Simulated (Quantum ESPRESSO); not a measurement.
# MoGe₂N₄, 1 layer: electron bands

MoGe₂N₄, 1 layer, a = 3.012 Å in the plane. The bands below were computed with PBE in Quantum ESPRESSO. Dots are the computed points. Zero is the top of the valence band.

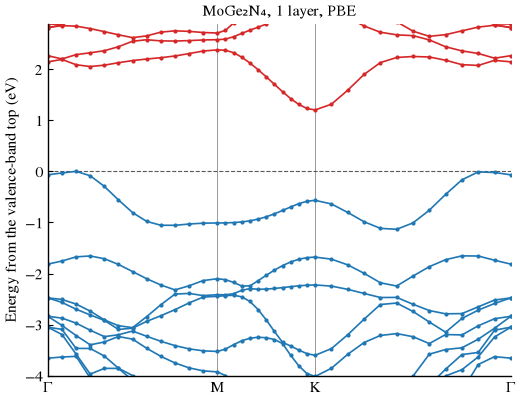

Along this path the valence-band top lies between Γ and M (about 17 % of the way from Γ) and the conduction-band bottom at K. That makes an indirect gap of 1.20 eV. Vertical transitions start at 1.77 eV, at K. Another maximum, between Γ and K (about 17 % of the way from Γ), lies only 10 meV lower. The uppermost valence band stands alone and spans 1.1 eV. PBE as a rule gives too small a gap, so the measured one is probably larger. The run leaves out spin–orbit coupling, which splits some of these bands by up to a few tenths of an eV.

| point | highest filled (eV) | lowest empty (eV) | difference (eV) |
| --- | --- | --- | --- |
| Γ | −0.07 | 2.14 | 2.21 |
| M | −1.01 | 2.38 | 3.39 |
| K | −0.57 | 1.20 | 1.77 |

Measured cost of this study's runs, whether or not they are used above (Quantum ESPRESSO's pw.x, PBE, Ge2MoN4, 7 atoms, cutoff 40 Ry), all on 4 MPI ranks of Arm Neoverse V2, shared host:

| run | k-mesh | wall time |
| --- | --- | --- |
| SCF | 12×12×1 | 21 s |
| bands at fixed density | – | 19 s |

Each time is that of one step. Some steps read the files of earlier runs, which need not all be listed here.

[This study's Quantum ESPRESSO runs used version 7.5.]
